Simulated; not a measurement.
C2H3F3InN (SMILES CC#[N+][In-]([F])([F])[F])

```xyz
10

C     0.2555   -1.2914    1.9141
C     0.1012   -0.4930    0.7245
N    -0.0217    0.1395   -0.2194
In   -0.2607    1.3973   -2.0856
F     1.6147    1.7544   -2.4365
F    -1.3308    2.8318   -1.3339
F    -1.1589    0.0904   -3.2051
H    -0.4704   -2.1060    1.9029
H     1.2648   -1.7050    1.9471
H     0.0893   -0.6691    2.7948
```

Geometry: PBE0-D4/def2-TZVP; core potentials replace the inner electrons of In.

These are results of RKS PBE0-D4/def2-TZVPP, not measurements.

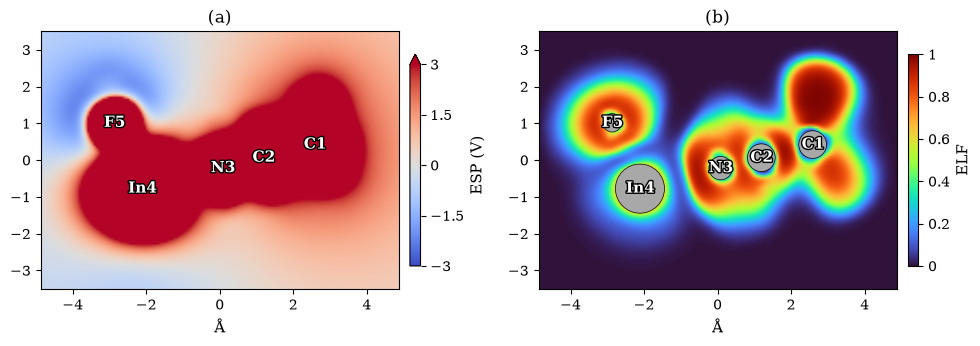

Figure 1. (a) electrostatic potential; (b) electron localisation function on the plane of atoms N3, In4 and F5. Grey discs cover the atomic cores in the ELF map.

> Read the bonding off the picture.

The section cuts through C, N, In and F sites.
C–N (1.14 Å): the ELF peaks at about 0.85 between the atoms; a short, multiple covalent bond.
C–C (1.44 Å): the ELF peaks at about 0.95 between the atoms (a covalent bond).
In–F (1.94 Å): the ELF peaks at about 0.80 in the valence shell of F, 0.5 Å from its nucleus, and drops to about 0.15 between the two atoms.
In–N (2.26 Å): the ELF peaks at about 0.95 in the valence shell of N, 0.6 Å from its nucleus, and drops to about 0.10 between the two atoms.
The ELF also peaks beside F5, away from the bonds: lone-pair regions.
In this plane, outside the dense part of the molecule, the potential is most negative (−2.1 V) near F5.

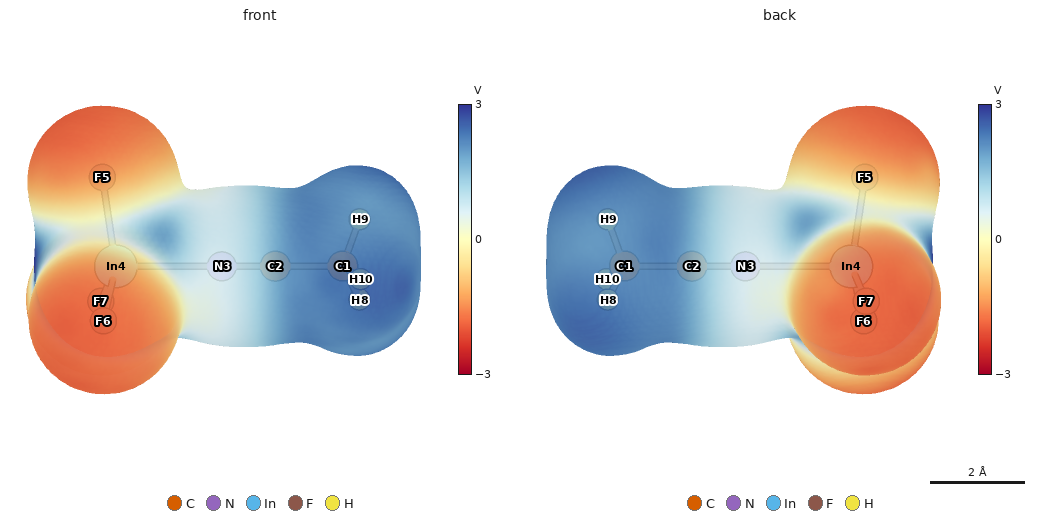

Figure 2. The electrostatic potential painted on the density surface at 0.002 e/bohr³, seen from the front and from behind; red is negative and blue positive.

> Which sites attract a positive test charge, and which a negative one?

A positive charge is drawn to the negative regions and a negative charge to the positive ones. The most negative region (about −1.9 V) lies over F5, F6 and F7, the most positive (about +2.7 V) over In4.

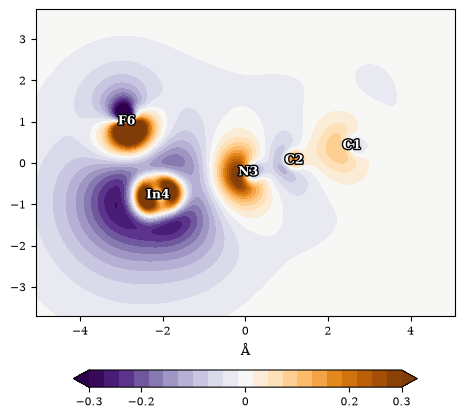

Figure 3. The LUMO on the plane of atoms N3, In4 and F6 (values in Å⁻³ᐟ²; the overall sign is arbitrary).

> What is the character of this orbital?

It lies mainly on In4 (about 60 %), F5 (about 10 %), F6 (about 10 %) and F7 (about 10 %). Its energy is −1.32 eV.

Cost: the PBE0-D4/def2-TZVPP single point behind this (10 atoms in its input) took 4.1 s (wall time) on 4 threads of Arm Neoverse V2. Launch command: `dft run in.yaml --threads 4 --pin off --events-out ev --progress --plain --max-ram 11315MiB`. The host was shared with other jobs. The program was a development build.
